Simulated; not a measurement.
AlRu: geometry relaxation

The run: geometry relaxation of AlRu (slab, 6 atoms in the cell). Method and program: DFT, PBE, plane waves, PAW.

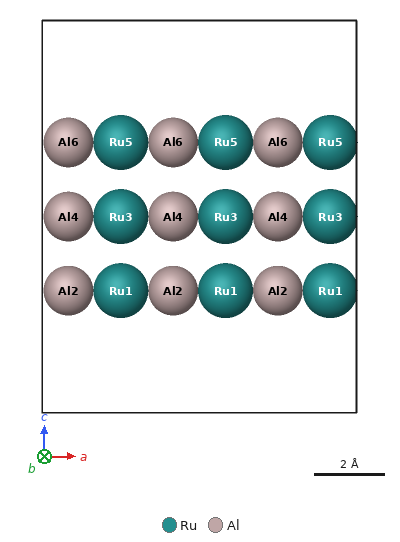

The structure as given in the input (spheres-only view of the 3 × 1 repeat of the cell, with the vacuum cut short, along the b axis; atoms are numbered from 1 in the order of the input).

### The input
```yaml
crystal:
  lattice:
    - [3.004356964, 0.0, 0.0]
    - [0.0, 4.2488023648, 0.0]
    - [0.0, 0.0, 20.2488]
  atoms:
    - { symbol: Ru, position: [0.75, 0.25, 0.3950850825], spin: 2.0 }
    - { symbol: Al, position: [0.25, 0.75, 0.3950850825] }
    - { symbol: Ru, position: [0.75, 0.75, 0.5] }
    - { symbol: Al, position: [0.25, 0.25, 0.5] }
    - { symbol: Ru, position: [0.75, 0.25, 0.6049149175] }
    - { symbol: Al, position: [0.25, 0.75, 0.6049149175] }
kpoints:
  mp_grid: { grid: [12, 9, 1] }
scf:
  occupations: { method: fermi_dirac, width: 0.1 }
  max_iter: 60
hamiltonian:
  xc: pbe
  pseudopotentials: { kind: paw }
output:
  forces: true
  stress: true
  eigenvalues: true
relax:
  f_tol: 0.01
  max_steps: 40
efield:
  axis: 3
  amplitude: 0
  dipole_correction: true
```

Launch command:
```bash
dft run input.yaml --threads 2 --pin off --max-ram 4096MiB --backend cpu --events-out ev --progress --plain --runs-dir out
```

### What the program printed
```
Error: inconsistent input (magnetization.spin_polarized): false but per-atom `spin:`, `per_species`, `initial_magnetization`, `magnetic_field`, or `spin_locking` is set
```

### Outcome

```tsv
quantity	value
outcome	refused by the program
hardware	2 threads of Arm Neoverse V1, 24 GiB of memory available, shared host
```

The input was spoiled on purpose: a moment without spin polarisation (`magnetization` and `crystal.atoms[0].spin`). The program refused the input: “inconsistent input (magnetization.spin_polarized): false but per-atom `spin:`, `per_species`, `initial_magnetization`, `magnetic_field`, or `spin_locking` is set”

Cost: the run behind this (6 atoms in its input) lasted 0.03 s of wall time on 2 threads of Arm Neoverse V1. The machine was shared, and the program was a development build.
